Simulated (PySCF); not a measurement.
## C3H2O: polarizability calculation

System: C3H2O (2-cyclopropen-1-one), SMILES O=c1cc1.
Method: HF/STO-3G, RHF (PySCF 2.14.0).

The geometry comes from this level: GFN2-xTB.

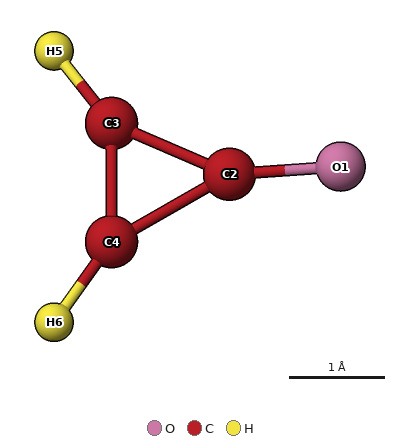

*The structure as given in the input (ball-and-stick view, seen at a tilt; atoms are numbered from 1 in the order of the input).*

Bond lengths as drawn: C–C 1.35 to 1.43 Å, C–H 1.07 Å and C–O 1.19 Å.

Input (calc.py):
```python
import numpy
from pyscf import gto, scf
from pyscf.prop.polarizability import rhf

system = gto.Mole()
system.atom = 'geometry.xyz'
system.basis = 'sto-3g'
system.max_memory = 1860
system.verbose = 4
system.build()

mf = scf.RHF(system)
mf.conv_tol = 1e-10
mf.kernel()
if not mf.converged:
    mf = mf.newton().run(mf.mo_coeff, mf.mo_occ)

e_final = mf.e_tot
print('E = %.10f Eh' % e_final)
pol = rhf.Polarizability(mf)
alpha = pol.polarizability()
print('isotropic polarizability %.4f bohr^3' % (numpy.trace(alpha) / 3))
alpha_w = pol.polarizability_with_freq(freq=0.0774)
beta = pol.hyper_polarizability()
```

File geometry.xyz:
```
6

O     -0.019610    -1.852770     0.848070
C     -0.007630    -0.771420     0.353250
C      0.593690     0.234860    -0.467590
C     -0.585820     0.517640     0.123230
H      1.362040     0.611780    -1.105630
H     -1.342660     1.259910     0.248680
```

Run on 1 thread of Arm Neoverse V1, 24 GiB of memory available, shared host.

Launched with:
```bash
OMP_NUM_THREADS=1 python calc.py
```

What the program printed:
```
PySCF version 2.14.0

[INPUT] num. atoms = 6
[INPUT] num. electrons = 28
[INPUT] charge = 0
[INPUT] spin (= nelec alpha-beta = 2S) = 0
[INPUT] symmetry False subgroup None
[INPUT] Mole.unit = angstrom
[INPUT] Symbol           X                Y                Z      unit          X                Y                Z       unit  Magmom
[INPUT]  1 O     -0.019610000000  -1.852770000000   0.848070000000 AA   -0.037057529303  -3.501227871810   1.602620034460 Bohr   0.0
[INPUT]  2 C     -0.007630000000  -0.771420000000   0.353250000000 AA   -0.014418610330  -1.457772527012   0.667545753503 Bohr   0.0
[INPUT]  3 C      0.593690000000   0.234860000000  -0.467590000000 AA    1.121911502893   0.443821077615  -0.883617038585 Bohr   0.0
[INPUT]  4 C     -0.585820000000   0.517640000000   0.123230000000 AA   -1.107039358293   0.978197831120   0.232870950330 Bohr   0.0
[INPUT]  5 H      1.362040000000   0.611780000000  -1.105630000000 AA    2.573882570703   1.156096648486  -2.089337895103 Bohr   0.0
[INPUT]  6 H     -1.342660000000   1.259910000000   0.248680000000 AA   -2.537259678409   2.380884841601   0.469937092657 Bohr   0.0

nuclear repulsion = 96.0287327208753
number of shells = 14
number of NR pGTOs = 66
number of NR cGTOs = 22
basis = sto-3g
ecp = {}

******** <class 'pyscf.scf.hf.RHF'> ********
method = RHF
initial guess = minao
damping factor = 0
level_shift factor = 0
DIIS = <class 'pyscf.scf.diis.CDIIS'>
diis_start_cycle = 1
diis_space = 8
diis_damp = 0
SCF conv_tol = 1e-10
SCF conv_tol_grad = None
SCF max_cycles = 50
direct_scf = True
direct_scf_tol = 1e-13
Set gradient conv threshold to 1e-05
Initial guess from minao.
init E= -188.36120957164
  HOMO = -0.186122308775667  LUMO = 0.169338689098581  gap/eV = 9.67259
cycle= 1 E= -186.896936006069  delta_E= 1.46  |g|= 0.646  |ddm|= 3.59
  HOMO = -0.134271761390306  LUMO = 0.173300850226531  gap/eV = 8.36948
cycle= 2 E= -186.983828752946  delta_E= -0.0869  |g|= 0.51  |ddm|= 1.48
  HOMO = -0.266848440173674  LUMO = 0.266598112895024  gap/eV = 14.51582
cycle= 3 E= -187.053741438726  delta_E= -0.0699  |g|= 0.0475  |ddm|= 0.644
  HOMO = -0.286034567655752  LUMO = 0.268276937632569  gap/eV = 15.08358
cycle= 4 E= -187.055545218709  delta_E= -0.0018  |g|= 0.0144  |ddm|= 0.147
  HOMO = -0.286063168266756  LUMO = 0.265421933656174  gap/eV = 15.00667
cycle= 5 E= -187.055762679148  delta_E= -0.000217  |g|= 0.00649  |ddm|= 0.0485
  HOMO = -0.288369652897397  LUMO = 0.2670566112231  gap/eV = 15.11392
cycle= 6 E= -187.055800214865  delta_E= -3.75e-05  |g|= 0.00182  |ddm|= 0.025
  HOMO = -0.288945576099168  LUMO = 0.26715562182888  gap/eV = 15.13228
cycle= 7 E= -187.055801866179  delta_E= -1.65e-06  |g|= 0.000498  |ddm|= 0.00433
  HOMO = -0.289014074098963  LUMO = 0.267194357789306  gap/eV = 15.13520
cycle= 8 E= -187.055802012714  delta_E= -1.47e-07  |g|= 5.91e-05  |ddm|= 0.00151
  HOMO = -0.289010015485132  LUMO = 0.267208403680469  gap/eV = 15.13547
cycle= 9 E= -187.055802014916  delta_E= -2.2e-09  |g|= 1.32e-05  |ddm|= 0.000196
  HOMO = -0.289011918526558  LUMO = 0.26720927159915  gap/eV = 15.13555
cycle= 10 E= -187.055802014981  delta_E= -6.56e-11  |g|= 3.92e-06  |ddm|= 2.81e-05
  HOMO = -0.289012594950248  LUMO = 0.267209238916473  gap/eV = 15.13557
```

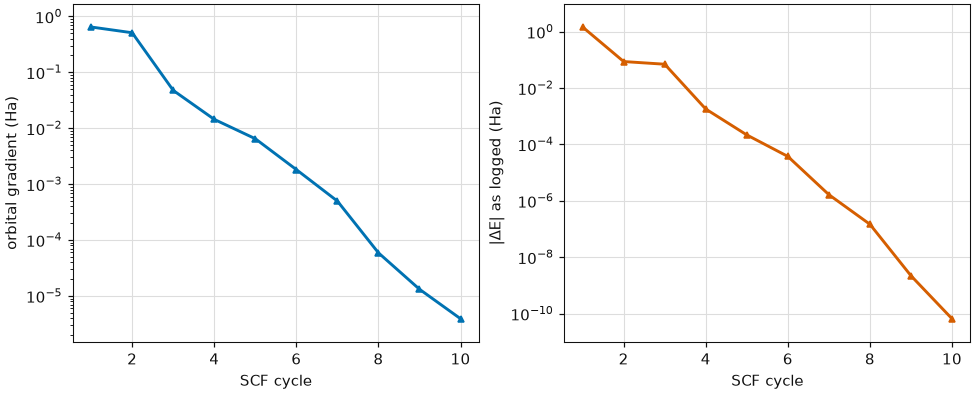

*Convergence of the self-consistent field: orbital gradient and size of the energy change against the SCF cycle.*

The residual falls at every step.

```
Extra cycle  E= -187.055802014986  delta_E= -4.89e-12  |g|= 2.13e-06  |ddm|= 8.22e-06
converged SCF energy = -187.055802014986
E = -187.0558020150 Eh
Isotropic polarizability 15.3058142918
Polarizability anisotropy 8.3548489111
isotropic polarizability 15.3058 bohr^3
```

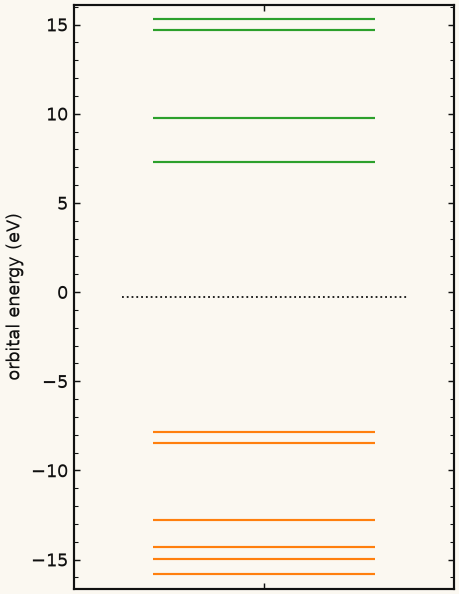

*Orbital energies near the frontier; the dotted line parts filled from empty levels, and levels within 0.02 eV of each other stand side by side.*

Highest filled −7.86 eV, lowest empty 7.27 eV, 15.13 eV apart.

Key numbers:

- outcome: converged
- total energy: −187.055802 hartree
- basis functions: 22
- HOMO: −7.86 eV
- LUMO: 7.27 eV
- dipole moment: 3.07 D
- wall time: 0.93 s
- peak memory: 0.11 GiB
